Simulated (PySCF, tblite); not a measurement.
# C₆H₁₀GeN₂: geometry, infrared bands and NMR shifts

What infrared bands and NMR shifts should C₆H₁₀GeN₂ (`C[NH][GeH2][c]1ccccn1`) show?

Programs: tblite 0.8.0 and PySCF 2.14.0, with density-fitted response routines of our own. Each step states its level of theory. These are calculated values for one molecule in the gas phase, unless marked as measured. Atoms count from 0, in the outputs and in this text.

## 1. The starting structure

19 atoms, charge 0, multiplicity 1; geometry from: force field or distance geometry start.

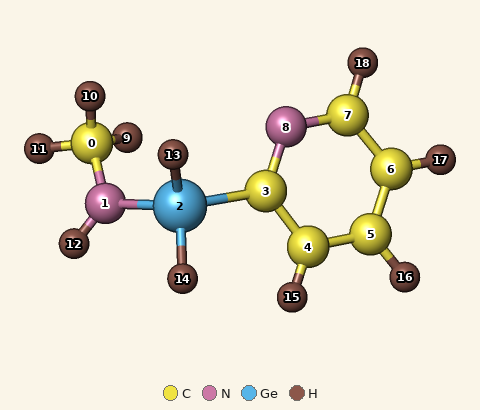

The starting geometry (carbon yellow, nitrogen pink, germanium blue, hydrogen brown), atoms numbered.

## 2. Relaxing the molecule with GFN2-xTB

The job: settings as JSON, then the geometry in Å.

```
{"job": {"kind": "relax", "xc": "GFN2-xTB", "basis": "xTB"}, "charge": 0, "multiplicity": 1}
C     -2.910500     0.545600     0.601200
N     -2.522200     0.219500    -0.725200
Ge    -1.143200    -0.931200    -0.980400
C      0.517900    -0.418400    -0.225200
C      1.506100     0.088100    -1.054300
C      2.707400     0.445400    -0.477700
C      2.947100     0.308300     0.880600
C      1.933500    -0.205300     1.662000
N      0.749200    -0.566600     1.105000
H     -2.193500     1.250700     1.080500
H     -3.114400    -0.342700     1.226700
H     -3.878700     1.131500     0.545200
H     -3.008700     0.628900    -1.495300
H     -1.492000    -2.373200    -0.481100
H     -0.927200    -1.085800    -2.528000
H      1.324800     0.200700    -2.103100
H      3.501800     0.853700    -1.104600
H      3.896000     0.585200     1.320600
H      2.096700    -0.325100     2.745600
```

Command:

```console
> OMP_NUM_THREADS=1 python probes_run.py task.json out
```

The driver reads the jobs from task.json and runs them one after another.

The program printed:

```text
step      E/eV     max force
  0    -698.39377    2.526
  1    -698.61261    0.921
  2    -698.67129    0.564
  3    -698.70682    0.373
  4    -698.72187    0.394
  5    -698.73664    0.225
  6    -698.74217    0.175
  7    -698.74768    0.173
  8    -698.75470    0.274
  9    -698.76352    0.302
 10    -698.77289    0.296
 11    -698.78403    0.354
 12    -698.79814    0.364
 13    -698.81448    0.379
 14    -698.83068    0.342
 15    -698.84287    0.197
 16    -698.85028    0.267
 17    -698.85224    0.717
 18    -698.86107    0.237
 19    -698.86480    0.160
 20    -698.86908    0.111
 21    -698.87098    0.115
 22    -698.87453    0.124
 23    -698.87736    0.121
 24    -698.88003    0.111
 25    -698.88214    0.115
 26    -698.88410    0.098
 27    -698.88567    0.096
 28    -698.88731    0.092
 29    -698.88947    0.109
 30    -698.89225    0.160
 31    -698.89499    0.181
 32    -698.89707    0.137
 33    -698.89853    0.109
 34    -698.89967    0.090
 35    -698.90063    0.064
 36    -698.90132    0.060
 37    -698.90186    0.064
 38    -698.90243    0.075
 39    -698.90309    0.074
 40    -698.90376    0.079
 41    -698.90431    0.055
 42    -698.90471    0.044
 43    -698.90502    0.049
 44    -698.90529    0.041
 45    -698.90551    0.029
 46    -698.90566    0.027
 47    -698.90576    0.024
 48    -698.90585    0.021
 49    -698.90594    0.024
 50    -698.90604    0.022
 51    -698.90615    0.031
 52    -698.90626    0.032
 53    -698.90637    0.023
 54    -698.90647    0.019
 55    -698.90655    0.024
 56    -698.90662    0.033
 57    -698.90669    0.032
 58    -698.90676    0.018
 59    -698.90681    0.014
 60    -698.90685    0.021
 61    -698.90690    0.021
 62    -698.90697    0.021
 63    -698.90705    0.022
 64    -698.90714    0.020
 65    -698.90723    0.030
 66    -698.90734    0.033
 67    -698.90746    0.026
 68    -698.90756    0.020
 69    -698.90764    0.018
 70    -698.90771    0.021
 71    -698.90779    0.021
 72    -698.90787    0.021
 73    -698.90793    0.018
 74    -698.90798    0.017
 75    -698.90804    0.017
 76    -698.90811    0.022
 77    -698.90820    0.023
 78    -698.90826    0.016
 79    -698.90831    0.014
 80    -698.90834    0.015
 81    -698.90837    0.013
 82    -698.90840    0.012
 83    -698.90843    0.014
 84    -698.90847    0.013
 85    -698.90851    0.017
 86    -698.90856    0.019
 87    -698.90863    0.020
 88    -698.90871    0.024
 89    -698.90880    0.030
 90    -698.90891    0.035
 91    -698.90906    0.034
 92    -698.90926    0.047
 93    -698.90952    0.049
 94    -698.90977    0.033
 95    -698.90992    0.024
 96    -698.90999    0.016
 97    -698.91003    0.014
 98    -698.91007    0.012
 99    -698.91010    0.008
```

Relaxation path: (not every step is listed)

| step | energy from step 0 (eV) | largest force (eV/Å) |
| --- | --- | --- |
| 0 | 0.0000 | 2.5261 |
| 1 | -0.2188 | 0.9211 |
| 2 | -0.2775 | 0.5636 |
| 3 | -0.3130 | 0.3734 |
| 4 | -0.3281 | 0.3939 |
| 5 | -0.3429 | 0.2246 |
| 6 | -0.3484 | 0.1746 |
| 7 | -0.3539 | 0.1726 |
| 8 | -0.3609 | 0.2741 |
| 16 | -0.4565 | 0.2669 |
| 24 | -0.4863 | 0.1106 |
| 32 | -0.5033 | 0.1368 |
| 40 | -0.5100 | 0.0788 |
| 48 | -0.5121 | 0.0212 |
| 56 | -0.5128 | 0.0325 |
| 64 | -0.5134 | 0.0196 |
| 72 | -0.5141 | 0.0209 |
| 80 | -0.5146 | 0.0154 |
| 88 | -0.5149 | 0.0237 |
| 94 | -0.5160 | 0.0327 |
| 95 | -0.5162 | 0.0235 |
| 96 | -0.5162 | 0.0157 |
| 97 | -0.5163 | 0.0141 |
| 98 | -0.5163 | 0.0116 |
| 99 | -0.5163 | 0.0085 |

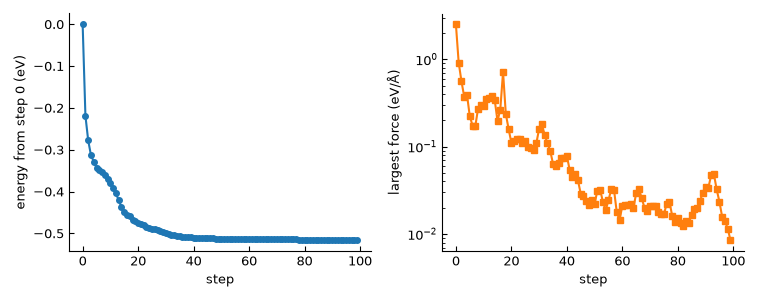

Energy and force, step by step.

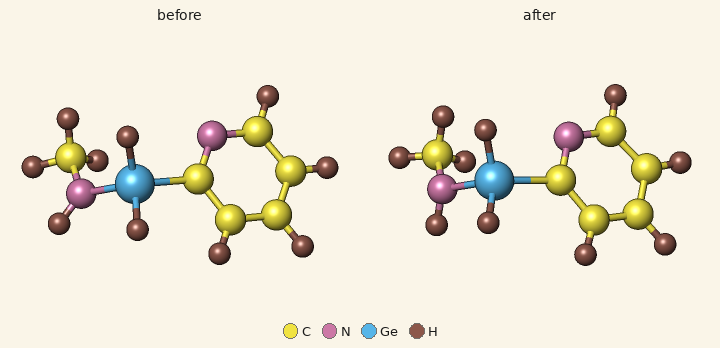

Before and after, at one scale.

Distances of close pairs at the start and the end, largest changes first:

| bond | before (Å) | after (Å) | change (Å) |
| --- | --- | --- | --- |
| Ge2–C3 | 1.895 | 1.973 | +0.078 |
| Ge2–H13 | 1.565 | 1.496 | -0.069 |
| Ge2–H14 | 1.570 | 1.506 | -0.064 |
| C0–H11 | 1.133 | 1.092 | -0.041 |
| C7–N8 | 1.358 | 1.321 | -0.037 |
| C0–N1 | 1.420 | 1.453 | +0.033 |
| C3–N8 | 1.358 | 1.329 | -0.029 |
| C7–H18 | 1.102 | 1.083 | -0.019 |

The next job starts from the end point, and lists it.

## 3. Infrared spectrum with GFN2-xTB

The job: settings as JSON, then the geometry in Å.

```
{"job": {"kind": "ir", "xc": "GFN2-xTB", "basis": "xTB"}, "charge": 0, "multiplicity": 1}
C     -2.772916     0.546283     0.639948
N     -2.535846     0.109734    -0.725157
Ge    -1.196815    -1.083167    -1.052449
C      0.555802    -0.483572    -0.371916
C      1.573522     0.093633    -1.118008
C      2.719097     0.523568    -0.470649
C      2.800351     0.370087     0.904454
C      1.725690    -0.205844     1.565394
N      0.635198    -0.621334     0.947349
H     -2.022857     1.255744     1.008291
H     -2.750458    -0.329578     1.286665
H     -3.757353     1.012390     0.713001
H     -2.566799     0.900306    -1.356890
H     -1.598055    -2.318210    -0.309020
H     -1.222252    -1.273550    -2.546518
H      1.457991     0.192163    -2.189001
H      3.533982     0.968924    -1.024786
H      3.673342     0.691535     1.451600
H      1.738571    -0.339863     2.640229
```

The program printed:

```text
mode    cm-1     km/mol
  1      23.4      1.09
  2      45.1      0.24
  3      94.7      1.04
  4     146.4      1.64
  5     155.7      3.33
  6     208.5      7.19
  7     243.5      5.10
  8     284.6     16.88
  9     353.6      5.34
 10     409.0     10.75
 11     450.8     83.97
 12     522.9    137.08
 13     594.2      1.07
 14     628.2     40.60
 15     660.6     34.48
 16     682.6    129.77
 17     695.0     56.06
 18     717.2    116.68
 19     748.6      9.19
 20     769.0    189.19
 21     890.2      0.02
 22     917.9      0.52
 23     934.8      0.11
 24     994.8      9.10
 25    1049.3     27.09
 26    1090.1      2.70
 27    1094.0     31.23
 28    1108.5      5.81
 29    1119.2     13.74
 30    1139.0      3.40
 31    1163.8      0.13
 32    1241.6      2.20
 33    1278.2      4.20
 34    1325.6     18.09
 35    1396.4     10.39
 36    1420.4      1.00
 37    1426.5      4.85
 38    1484.5      6.68
 39    1498.5      1.60
 40    1558.3     12.40
 41    1571.5     33.97
 42    1937.1    358.69
 43    2038.9    415.91
 44    2896.1     60.69
 45    2972.1     69.49
 46    3008.9     23.27
 47    3045.4     38.87
 48    3050.1     18.51
 49    3064.7     52.46
 50    3090.2     51.79
 51    3380.3      8.58
```

Which atoms move in the most intense modes:

| cm⁻¹ | km/mol | atoms |
| --- | --- | --- |
| 451 | 84.0 | H13 37 %, H14 34 %, Ge2 11 % |
| 523 | 137.1 | N1 53 %, H12 21 %, Ge2 12 % |
| 683 | 129.8 | H14 57 % |
| 717 | 116.7 | H13 41 %, C3 11 % |
| 769 | 189.2 | H14 49 %, H13 47 % |
| 1937 | 358.7 | H14 85 %, H13 14 % |
| 2039 | 415.9 | H13 84 %, H14 14 % |
| 2972 | 69.5 | H11 92 % |

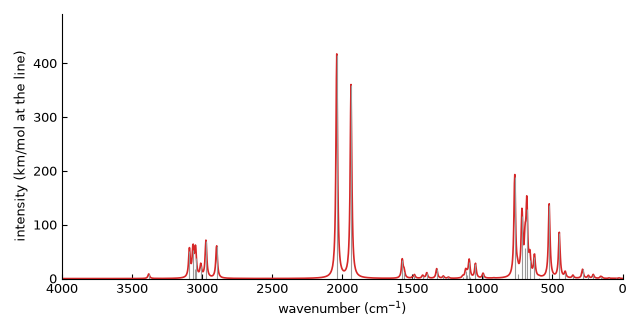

The infrared spectrum from these modes, unscaled. Lines are broadened to a width of 14 cm⁻¹ (Lorentzian).

## 4. Nuclear shieldings: PBE0/pcSseg-1

The job, as its differences from that of step 3:

```diff
@@ -1,2 +1,2 @@
-{"job": {"kind": "ir", "xc": "GFN2-xTB", "basis": "xTB"}, "charge": 0, "multiplicity": 1}
+{"job": {"kind": "nmr", "xc": "PBE0", "basis": "pcSseg-1"}, "charge": 0, "multiplicity": 1}
 C     -2.772916     0.546283     0.639948
```

With the program's defaults for keys left out, this is: GIAO PBE0/pcSseg-1 NMR shielding, non-relativistic, gas phase.

The program printed:

```text
coarse grid: 73456 points
cycle   1  E = -2420.1308307113  dE =  7.014e-01  |g| = 9.418e-01  |ddm| = 4.241e+00
cycle   2  E = -2420.0769301459  dE =  5.390e-02  |g| = 1.039e+00  |ddm| = 1.291e+00
cycle   3  E = -2420.2126004820  dE = -1.357e-01  |g| = 1.700e-01  |ddm| = 8.303e-01
cycle   4  E = -2420.2178173846  dE = -5.217e-03  |g| = 6.945e-02  |ddm| = 1.761e-01
cycle   5  E = -2420.2186970862  dE = -8.797e-04  |g| = 1.475e-02  |ddm| = 7.332e-02
cycle   6  E = -2420.2187428543  dE = -4.577e-05  |g| = 7.086e-03  |ddm| = 2.149e-02
cycle   7  E = -2420.2187550072  dE = -1.215e-05  |g| = 8.427e-04  |ddm| = 6.994e-03
cycle   8  E = -2420.2187551313  dE = -1.241e-07  |g| = 4.572e-04  |ddm| = 1.090e-03
final grid: 155992 points
cycle   9  E = -2420.2187974701  dE =  7.988e-08  |g| = 8.332e-04  |ddm| = 2.424e-03
cycle  10  E = -2420.2187969869  dE =  4.832e-07  |g| = 1.587e-03  |ddm| = 2.261e-03
cycle  11  E = -2420.2187976505  dE = -6.636e-07  |g| = 7.126e-05  |ddm| = 1.512e-03
cycle  12  E = -2420.2187976517  dE = -1.274e-09  |g| = 1.148e-05  |ddm| = 6.935e-05
cycle  13  E = -2420.2187976517  dE = -1.864e-11  |g| = 6.970e-06  |ddm| = 1.844e-05
converged SCF energy = -2420.2187976517

GIAO shielding tensors (ppm)
atom      isotropic    diamagn.    paramagn.     s11        s22        s33       span
  0 C      150.747     245.223     -94.476    128.696    140.065    183.481     54.786
  1 N      245.616     325.348     -79.732    222.759    238.592    275.496     52.737
  2 Ge    1412.560    2755.098   -1342.539   1331.566   1417.560   1488.553    156.986
  3 C       13.730     260.945    -247.215    -83.031    -23.133    147.354    230.385
  4 C       53.842     255.794    -201.952    -65.782     54.519    172.790    238.571
  5 C       46.698     252.657    -205.960    -69.647     27.742    181.999    251.646
  6 C       59.179     259.069    -199.890    -55.060     53.828    178.769    233.829
  7 C       31.654     250.367    -218.713    -82.040     29.788    147.213    229.252
  8 N     -110.321     332.850    -443.172   -437.921   -191.356    298.312    736.233
  9 H       28.955      32.049      -3.094     23.291     28.293     35.282     11.991
 10 H       28.845      29.956      -1.111     24.920     26.630     34.985     10.066
 11 H       28.721      27.286       1.436     23.102     26.454     36.609     13.507
 12 H       31.870      33.975      -2.106     22.222     30.413     42.973     20.751
 13 H       26.842      29.177      -2.334     20.529     22.026     37.972     17.444
 14 H       26.737      29.341      -2.604     20.107     22.022     38.080     17.973
 15 H       24.022      33.058      -9.036     20.327     22.188     29.552      9.225
 16 H       23.845      29.933      -6.087     20.569     23.975     26.992      6.422
 17 H       24.379      29.925      -5.546     21.597     24.070     27.469      5.872
 18 H       22.674      30.804      -8.130     18.657     22.565     26.801      8.145
```

Run time: 59 s. Hardware: 1 thread of Arm Neoverse V1, shared host; peak memory 0.96 GiB.

Shifts follow as δ = σ(reference) − σ, with reference shieldings (ppm) from runs at the same level and on the same kind of geometry: ¹H TMS 31.72, ¹³C TMS 186.9, ¹⁵N NH3 267.7, ⁷³Ge GeMe4 1331. The references are single molecules in the gas phase, so shifts against H2O, NH3, PH3, H3PO4 or CFCl3 are not on the usual liquid scales and can be off by tens of ppm. Atoms listed in one row are averaged.

| atoms | environment | σ (ppm) | δ (ppm) |
| --- | --- | --- | --- |
| C3 | substituted aromatic carbon next to a ring nitrogen | 13.7 | 173.2 |
| C7 | aromatic CH next to a ring nitrogen | 31.7 | 155.3 |
| C5 | aromatic CH | 46.7 | 140.2 |
| C4 | aromatic CH | 53.8 | 133.1 |
| C6 | aromatic CH | 59.2 | 127.7 |
| C0 | methyl carbon bonded to N | 150.7 | 36.2 |
| H18 | hydrogen on an aromatic CH next to a ring nitrogen | 22.67 | 9.04 |
| H16 | hydrogen on an aromatic CH | 23.85 | 7.87 |
| H15 | hydrogen on an aromatic CH | 24.02 | 7.69 |
| H17 | hydrogen on an aromatic CH | 24.38 | 7.34 |
| H13, H14 | hydrogen on a germanium bonded to C, N | 26.79 | 4.93 |
| H9, H10, H11 | hydrogen on a methyl carbon bonded to N | 28.84 | 2.88 |
| H12 | hydrogen on a nitrogen bonded to C, Ge | 31.87 | -0.15 |
| N8 | pyridine-type ring nitrogen | -110.3 | 378.1 |
| N1 | nitrogen bonded to C, Ge, H | 245.6 | 22.1 |
| Ge2 | germanium bonded to C, N, 2 H | 1413 | -82 |

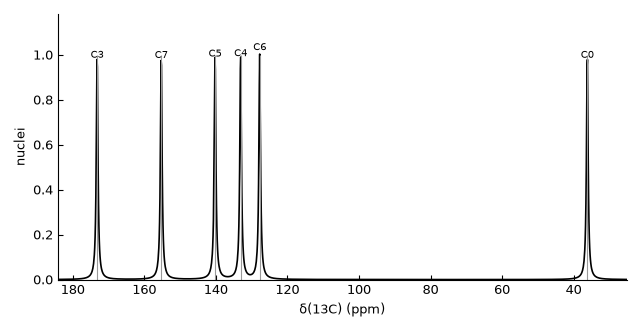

¹³C lines at the computed shifts, without couplings. Lines are broadened to a width of 0.55 ppm (Lorentzian).

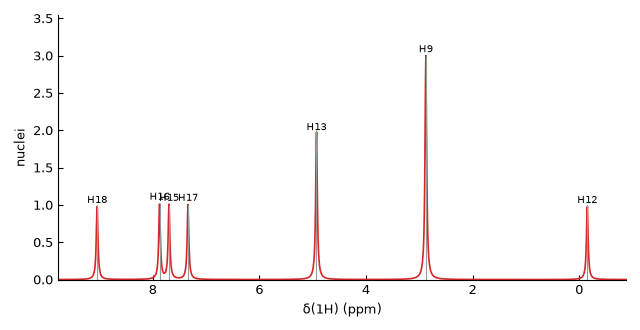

¹H lines at the computed shifts, without couplings. Lines are broadened to a width of 0.04 ppm (Lorentzian).

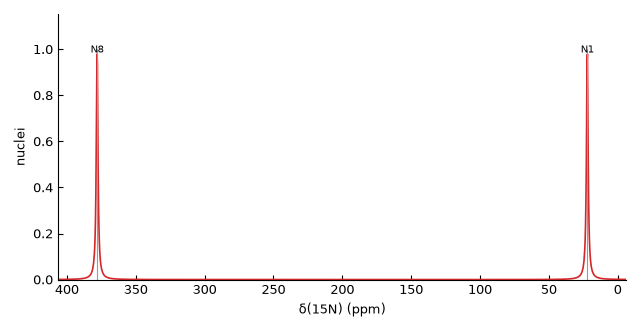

¹⁵N lines at the computed shifts, without couplings. Lines are broadened to a width of 1 ppm (Lorentzian).

Charges from the same density, by scheme (e):

| atoms | Mulliken | IAO | Hirshfeld | ESP fit |
| --- | --- | --- | --- | --- |
| C0 | -0.10 | -0.30 | -0.08 | -0.18 |
| N1 | -0.73 | -0.63 | -0.25 | -0.55 |
| Ge2 | 0.74 | 0.76 | 0.36 | 0.09 |
| C3 | -0.20 | -0.12 | -0.03 | 0.60 |
| C4 | -0.09 | -0.17 | -0.06 | -0.54 |
| C5 | -0.01 | -0.12 | -0.03 | 0.21 |
| C6 | -0.18 | -0.18 | -0.05 | -0.52 |
| C7 | 0.15 | -0.01 | 0.02 | 0.43 |
| N8 | -0.44 | -0.28 | -0.15 | -0.68 |

Mulliken charges:

C0 -0.10; N1 -0.73; Ge2 0.74; C3 -0.20; C4 -0.09; C5 -0.01; C6 -0.18; C7 0.15; N8 -0.44; H9 0.10; H10 0.12; H11 0.11; H12 0.18; H13 -0.02; H14 -0.03; H15 0.09; H16 0.10; H17 0.10; H18 0.10

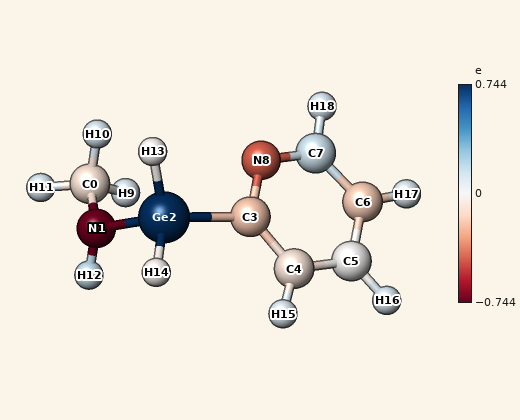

Mulliken charges, as colours on the atoms.

Mayer bond orders: C0–N1 0.97, N1–Ge2 0.95, Ge2–C3 0.74, C3–C4 1.34, C4–C5 1.44, C5–C6 1.43, C6–C7 1.39, C7–N8 1.50, N8–C3 1.39.

Ring of atoms C3, C4, C5, C6, C7, N8: NICS(0) -6.7, NICS(1) -11.2, NICS(1)zz -28.2 ppm (means of both faces).

## 5. Results

| quantity | value |
| --- | --- |
| strongest single infrared mode (GFN2-xTB) | 2039 cm⁻¹, 416 km/mol |
| zero-point energy (GFN2-xTB) | 89.5 kcal/mol |
| ¹³C shifts against TMS (PBE0/pcSseg-1) | 173.2, 155.3, 140.2, 133.1, 127.7, 36.2 ppm |
| ¹H shifts against TMS (PBE0/pcSseg-1, means over atoms taken as alike) | 9.04, 7.87, 7.69, 7.34, 4.93, 2.88, -0.15 ppm |
| ¹⁵N shifts against NH3 (PBE0/pcSseg-1) | 378.1, 22.1 ppm |
| ⁷³Ge shifts against GeMe4 (PBE0/pcSseg-1) | -82 ppm |

**Reading.** Over 99 steps the energy fell by 0.516 eV; of the close pairs, Ge2–C3 changed most, 1.895 to 1.973 Å. All 51 modes are real, so the xTB geometry is a minimum. The strongest single mode, at 2039 cm⁻¹, moves mainly H13. GFN2-xTB is a fitted tight-binding method: band positions and strengths are rough. Its intensities can rank the bands wrongly. At PBE0/pcSseg-1: The widest tensor belongs to N8: span 736 ppm, with a paramagnetic part of -443 ppm. NICS(1)zz of -28 ppm above the planar ring from C3 marks a diatropic (aromatic) ring current. Spin-orbit coupling is left out, which matters for shieldings and couplings at and beside the heavy atoms.
